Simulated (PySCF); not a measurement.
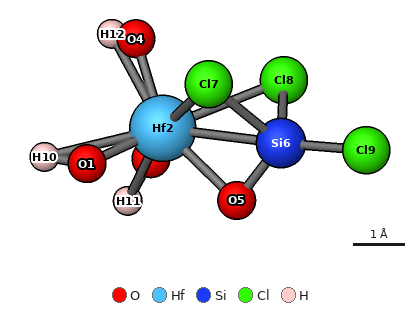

*The input geometry (ball-and-stick view, seen at a tilt; atoms are numbered from 1 in the order of the input). Sticks mark near contacts.*

## Run report: HfSiH₃Cl₃O₄, geometry relaxation

System: HfSiH₃Cl₃O₄.
Method: PBE0-D3(BJ)/def2-SVP geometry optimisation, gas phase (PySCF 2.14.0).

**Input**
```
{"job": {"xc": "PBE0", "basis": "def2-SVP", "d3": "d3bj", "grid": 2, "kind": "geom", "shake": 0.01}, "charge": 0, "multiplicity": 1}
O     -0.753431     0.891902     1.792308
Hf    -0.214049     0.375244     0.093982
O     -1.727895     0.852842    -0.914756
O      0.884804     1.832133    -0.398912
O     -0.527469    -1.779192     0.274274
Si     0.917373    -2.047211    -0.194877
Cl     1.993367    -0.666856     1.015618
Cl     0.979519    -0.832199    -1.933347
Cl     1.824443    -3.778213    -0.377930
H     -1.162498     1.794049     1.855173
H     -2.538066     0.780110    -0.399699
H      0.362393     2.549807    -0.794834
```

The first line tells a small driver script what to run in PySCF; the rest is the geometry in Å.

Command:
```bash
OMP_NUM_THREADS=1 python <driver script> task.json out
```

**Log**
```
step   0  E = -2019.55329437  max force = 0.053046
step   1  E = -2019.58370745  max force = 0.033005
step   2  E = -2019.59266631  max force = 0.020676
step   3  E = -2019.60402800  max force = 0.013559
step   4  E = -2019.61472659  max force = 0.017532
step   5  E = -2019.62801842  max force = 0.027561
step   6  E = -2019.63438597  max force = 0.029507
step   7  E = -2019.63898358  max force = 0.018304
step   8  E = -2019.64197983  max force = 0.008057
step   9  E = -2019.64447213  max force = 0.004081
step  10  E = -2019.64565136  max force = 0.004448
step  11  E = -2019.64592280  max force = 0.003909
step  12  E = -2019.64644102  max force = 0.002901
step  13  E = -2019.64673358  max force = 0.002159
step  14  E = -2019.64685422  max force = 0.002019
step  15  E = -2019.64690121  max force = 0.000986
step  16  E = -2019.64692726  max force = 0.000807
step  17  E = -2019.64695644  max force = 0.000707
step  18  E = -2019.64699395  max force = 0.000555
step  19  E = -2019.64703262  max force = 0.001018
step  20  E = -2019.64704985  max force = 0.000487
step  21  E = -2019.64705358  max force = 0.000515
step  22  E = -2019.64705490  max force = 0.000488
step  23  E = -2019.64705703  max force = 0.000409
optimisation converged
```

**Trajectory as extended XYZ (Å, eV, eV/Å), 9 of the 24 frames kept, from step=0 to step=23**
```
12
Properties=species:S:1:pos:R:3:forces:R:3 step=0 energy=-54954.84428
O    -0.7534    0.8919    1.7923   -1.9227   2.3751   2.7277
Hf   -0.2140    0.3752    0.0940   -0.4040  -1.2312  -0.2506
O    -1.7279    0.8528   -0.9148   -2.0357   0.6078  -0.8966
O     0.8848    1.8321   -0.3989    0.9002   2.2226  -0.9270
O    -0.5275   -1.7792    0.2743   -1.2180  -0.1092   0.4815
Si    0.9174   -2.0472   -0.1949    1.2409   0.1104  -0.5201
Cl    1.9934   -0.6669    1.0156    1.3896  -0.8492   0.5040
Cl    0.9795   -0.8322   -1.9333    0.7817  -0.9572  -1.1008
Cl    1.8244   -3.7782   -0.3779    0.4906  -0.9381  -0.1274
H    -1.1625    1.7940    1.8552    0.6726  -1.2211   0.4511
H    -2.5381    0.7801   -0.3997   -0.4422   0.0461  -0.3777
H     0.3624    2.5498   -0.7948    0.5470  -0.0560   0.0359
12
Properties=species:S:1:pos:R:3:forces:R:3 step=3 energy=-54956.22481
O    -0.9291    0.9923    1.8684   -0.2544   0.4559   0.2460
Hf   -0.2865    0.4505    0.1327   -0.6972  -0.0946   0.3359
O    -1.8922    0.9495   -0.8216   -0.4690  -0.0928   0.0808
O     0.8344    1.9302   -0.4672   -0.0106   0.2386  -0.2445
O    -0.3936   -1.6868    0.2585    0.3746  -0.0389  -0.1887
Si    1.0593   -2.1165   -0.2439    0.1547   0.4907  -0.0484
Cl    2.2986   -0.9205    0.9668    0.1729  -0.1836   0.0241
Cl    1.2475   -1.0938   -2.0630    0.1011  -0.2532  -0.1351
Cl    1.8069   -3.9784   -0.3935   -0.1745  -0.1030   0.0655
H    -1.3385    1.8535    2.0432    0.2737  -0.3597   0.1871
H    -2.7598    0.9026   -0.3924    0.1994   0.0163  -0.3611
H     0.3917    2.6897   -0.8711    0.3293  -0.0755   0.0384
12
Properties=species:S:1:pos:R:3:forces:R:3 step=6 energy=-54957.05090
O    -1.0899    1.1031    2.0659    0.3648   0.0830  -0.0287
Hf   -0.4971    0.7042    0.2577   -1.3836   1.5173   0.2228
O    -2.1891    0.9425   -0.6316   -0.2806  -0.2293  -0.1392
O     0.6113    2.0474   -0.6411   -0.1027  -0.3223   0.3085
O     0.0308   -1.1993    0.1281    1.1665  -0.8848  -0.6036
Si    1.3616   -2.0088   -0.3868   -0.5514  -0.0058   0.8858
Cl    2.9669   -1.3279    0.7131   -0.0805  -0.0866  -0.0200
Cl    1.8005   -1.6929   -2.3309    0.0012   0.2515  -0.5838
Cl    1.1550   -4.0282   -0.1655   -0.0216   0.0877   0.1402
H    -1.5390    1.6118    2.7485    0.2262  -0.2031  -0.2547
H    -3.1556    0.9405   -0.6203    0.5763  -0.0233  -0.0021
H     0.5832    2.8799   -1.1202    0.0855  -0.1843   0.0746
12
Properties=species:S:1:pos:R:3:forces:R:3 step=9 energy=-54957.32535
O    -1.0131    1.1500    2.1046    0.0252   0.0624  -0.0270
Hf   -0.6293    0.7852    0.2559   -0.1565   0.0170  -0.2086
O    -2.2911    0.8633   -0.7085   -0.0384  -0.0569   0.0796
O     0.5596    2.0693   -0.5689   -0.1212  -0.0686   0.1844
O     0.1292   -1.0557    0.0706    0.2099   0.0413  -0.0719
Si    1.3779   -1.9673   -0.3944   -0.1798  -0.1258   0.0390
Cl    3.0651   -1.4352    0.6328    0.0614   0.0179   0.0551
Cl    1.7594   -1.7279   -2.3926   -0.0224   0.0169  -0.0097
Cl    0.9860   -3.9441   -0.0425    0.0313   0.0672  -0.0081
H    -1.3652    1.5327    2.9048    0.0523  -0.0098   0.0729
H    -3.2402    0.8095   -0.8120    0.0307   0.0158  -0.0606
H     0.7004    2.8926   -1.0330    0.1076   0.0226  -0.0451
12
Properties=species:S:1:pos:R:3:forces:R:3 step=12 energy=-54957.37893
O    -0.9792    1.1670    2.1012   -0.0659  -0.0180  -0.0218
Hf   -0.7067    0.8257    0.2312    0.1018   0.0030  -0.1492
O    -2.3780    0.8121   -0.7285    0.0564  -0.0463   0.1301
O     0.4735    2.1473   -0.5225   -0.1357  -0.0246   0.0404
O     0.1957   -0.9428    0.0171   -0.0740   0.0320  -0.0100
Si    1.3770   -1.9550   -0.3970    0.0558   0.0458   0.0628
Cl    3.1002   -1.4557    0.5993   -0.0354  -0.0357  -0.0233
Cl    1.7507   -1.8460   -2.4076   -0.0058   0.0062  -0.0166
Cl    0.8903   -3.8853    0.0627   -0.0019   0.0188   0.0067
H    -1.1886    1.4165    2.9977    0.0284   0.0049   0.0223
H    -3.2947    0.7502   -0.9889    0.0274   0.0267  -0.0357
H     0.7984    2.9382   -0.9477    0.0488  -0.0128  -0.0056
12
Properties=species:S:1:pos:R:3:forces:R:3 step=14 energy=-54957.39017
O    -0.9756    1.1700    2.0986   -0.0118  -0.0411   0.1038
Hf   -0.7143    0.8594    0.2218    0.0000   0.0618  -0.0311
O    -2.3991    0.7650   -0.6989   -0.0597  -0.0578  -0.0050
O     0.3791    2.2471   -0.5319    0.0120   0.0324  -0.0369
O     0.2478   -0.8693   -0.0126   -0.0188  -0.0145  -0.0396
Si    1.3799   -1.9483   -0.3923    0.0419   0.0308   0.0560
Cl    3.1177   -1.5117    0.6063   -0.0294  -0.0277  -0.0246
Cl    1.7695   -1.9158   -2.4024   -0.0021   0.0185  -0.0079
Cl    0.7921   -3.8390    0.1123   -0.0024   0.0076   0.0154
H    -1.0986    1.3162    3.0349    0.0067   0.0116  -0.0978
H    -3.2704    0.6995   -1.0859    0.0853   0.0308   0.0331
H     0.8105    2.9992   -0.9329   -0.0217  -0.0525   0.0346
12
Properties=species:S:1:pos:R:3:forces:R:3 step=17 energy=-54957.39296
O    -0.9668    1.1586    2.0957    0.0218  -0.0196  -0.0079
Hf   -0.7159    0.8666    0.2143   -0.0034  -0.0195   0.0272
O    -2.4111    0.7229   -0.6755    0.0099  -0.0160   0.0007
O     0.3442    2.2685   -0.5589   -0.0085   0.0020  -0.0056
O     0.2683   -0.8469   -0.0243    0.0190   0.0186  -0.0071
Si    1.3933   -1.9382   -0.3857   -0.0363  -0.0190  -0.0160
Cl    3.1206   -1.5620    0.6460    0.0206   0.0197   0.0167
Cl    1.8198   -1.8794   -2.3887    0.0020  -0.0128   0.0054
Cl    0.7530   -3.8189    0.0941    0.0045  -0.0038  -0.0114
H    -1.0813    1.3179    3.0288   -0.0105   0.0221   0.0135
H    -3.2753    0.6701   -1.0746   -0.0290   0.0131  -0.0139
H     0.7898    3.0132   -0.9544    0.0101   0.0152  -0.0017
12
Properties=species:S:1:pos:R:3:forces:R:3 step=20 energy=-54957.39550
O    -0.9384    1.1367    2.0976    0.0058   0.0161   0.0020
Hf   -0.7263    0.8489    0.2107    0.0002  -0.0229   0.0167
O    -2.4387    0.6540   -0.6375   -0.0015   0.0160  -0.0038
O     0.2660    2.2862   -0.5861   -0.0053   0.0023   0.0009
O     0.3065   -0.8323   -0.0501   -0.0008   0.0071  -0.0250
Si    1.4260   -1.9345   -0.3919    0.0165  -0.0056   0.0098
Cl    3.1210   -1.5891    0.7061   -0.0045   0.0018  -0.0032
Cl    1.9246   -1.8579   -2.3771   -0.0037  -0.0015   0.0009
Cl    0.7477   -3.8148    0.0338   -0.0008  -0.0027   0.0001
H    -1.0579    1.3746    3.0138   -0.0033  -0.0051  -0.0007
H    -3.3034    0.6587   -1.0408    0.0012  -0.0058   0.0021
H     0.7115    3.0417   -0.9617   -0.0038   0.0002   0.0002
12
Properties=species:S:1:pos:R:3:forces:R:3 step=23 energy=-54957.39569
O    -0.9409    1.1277    2.1050    0.0047  -0.0092  -0.0010
Hf   -0.7259    0.8441    0.2176   -0.0021   0.0187   0.0059
O    -2.4357    0.6520   -0.6366    0.0001  -0.0054   0.0036
O     0.2473    2.3005   -0.5663    0.0102  -0.0053  -0.0044
O     0.3252   -0.8236   -0.0601   -0.0024  -0.0032  -0.0211
Si    1.4371   -1.9332   -0.4050   -0.0093   0.0031   0.0128
Cl    3.1520   -1.5694    0.6542    0.0047  -0.0008  -0.0009
Cl    1.8945   -1.8933   -2.4006    0.0013   0.0020  -0.0013
Cl    0.7651   -3.8053    0.0669    0.0024   0.0022   0.0026
H    -1.0680    1.3543    3.0229   -0.0041  -0.0014   0.0016
H    -3.2967    0.6539   -1.0473   -0.0015  -0.0034   0.0020
H     0.6846    3.0647   -0.9335   -0.0040   0.0026   0.0000
```

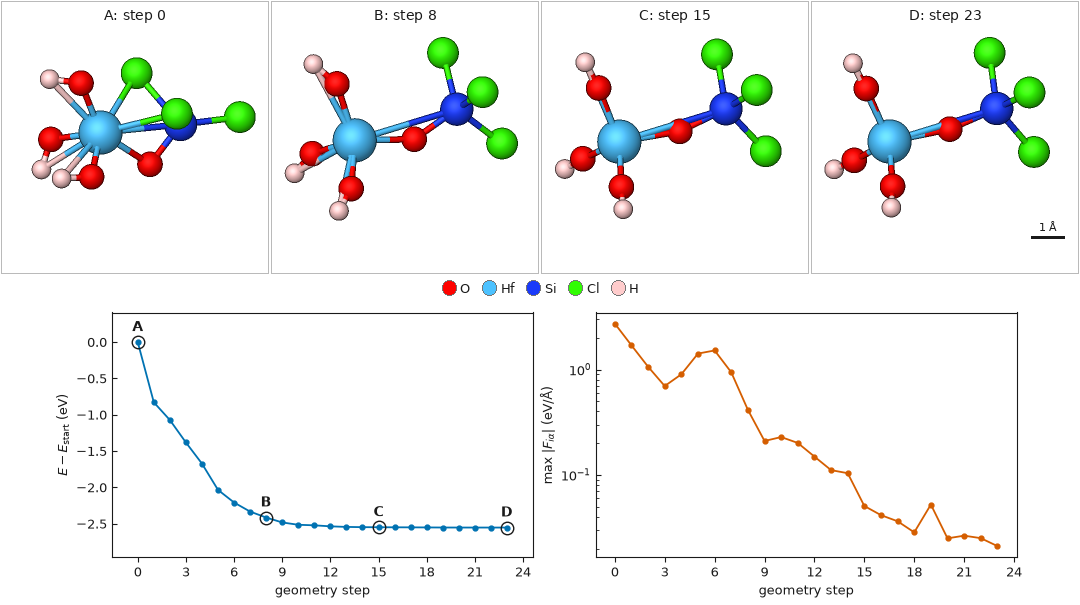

*Frames of the relaxation (ball-and-stick view, seen at a tilt) above the curves, on which the letters mark them (steps are counted from 0).*

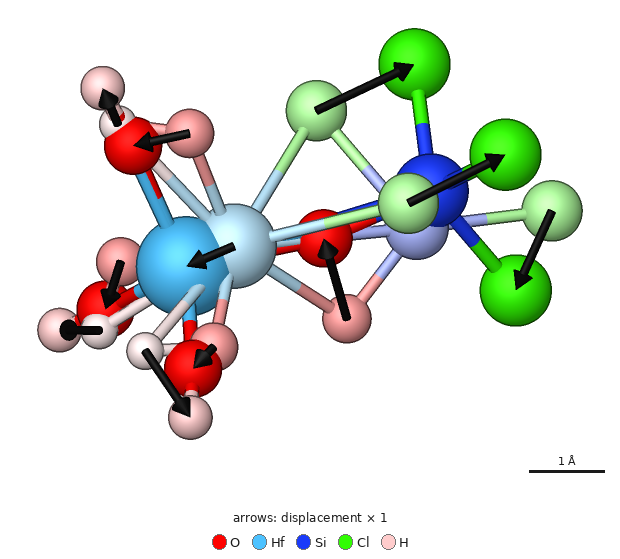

*Start (faint) and end (solid) with the displacements as black arrows, at true length (ball-and-stick view, seen at a tilt). The two geometries are laid on each other by the best rigid fit.*

The energy falls by 2.551 eV in 23 geometry steps. The largest force component goes from 2.7 to 0.021 eV/Å. The largest move after the best rigid fit is that of Cl8, 1.52 Å. By element the largest moves are Cl 1.52 Å, O 1.32 Å, H 1.20 Å, Hf 0.71 Å, Si 0.56 Å. Among the contacts that change: Hf2–Cl7 2.609 → 4.589 Å, Hf2–Cl8 2.644 → 4.606 Å, Hf2–Si6 2.689 → 3.575 Å, Hf2–H11 2.410 → 2.871 Å. Bonds break: Hf2–Cl7 (2.61 → 4.59 Å), Hf2–Cl8 (2.64 → 4.61 Å). Among the angles that change: Hf2–O5–Si6 90.7° → 166.6°, Hf2–O4–H12 111.3° → 176.1°, Hf2–O3–H11 111.8° → 174.1°. (Atoms are counted from 1 in the order of the input.)

**Results in brief**

| quantity | value |
| --- | --- |
| outcome | converged |
| total energy | −2019.647057 hartree |
| dipole moment | 4.33 D |
| point group | C1 |
| hardware | 1 CPU thread, shared host |
| wall time | 18 min |
| peak memory | 0.92 GiB |

Hardware used: one thread of Arm Neoverse N1. The machine was shared with other jobs.
